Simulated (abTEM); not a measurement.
# Graphene: contrast against defocus

Graphene, with a = 2.467 Å in the plane. Simulated picture (abTEM, multislice) for a parallel beam of 60 keV electrons through the single layer, with a spherical aberration of 2.0 µm and a 35 mrad aperture. Underfocus counts as positive. On the right, the intensity at the marked columns in five pictures at separate settings of the focus.

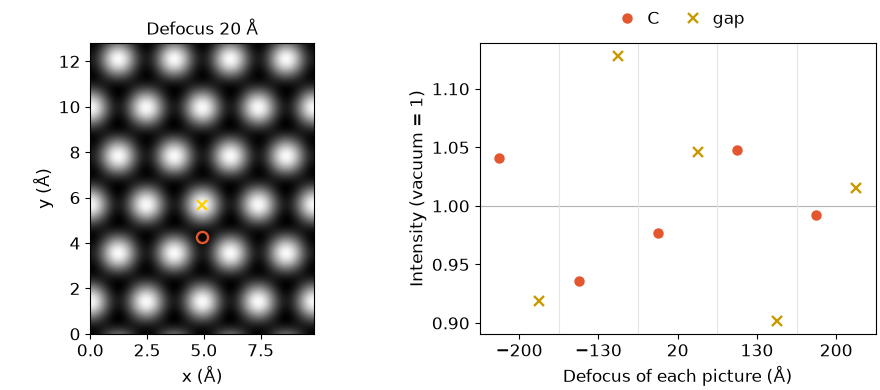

The C column is dark at a defocus of −130 Å (0.94 of the vacuum level) and bright at 130 Å (1.05). Whether atoms look dark or bright is a matter of focus, which is why such pictures are read beside a simulation. In the picture shown, the darkest of these places is the C column (0.98) and the brightest the gap (1.05).

The run (abTEM, HRTEM image, C) took 6.7 s on 1 thread of Arm Neoverse N1, shared host.
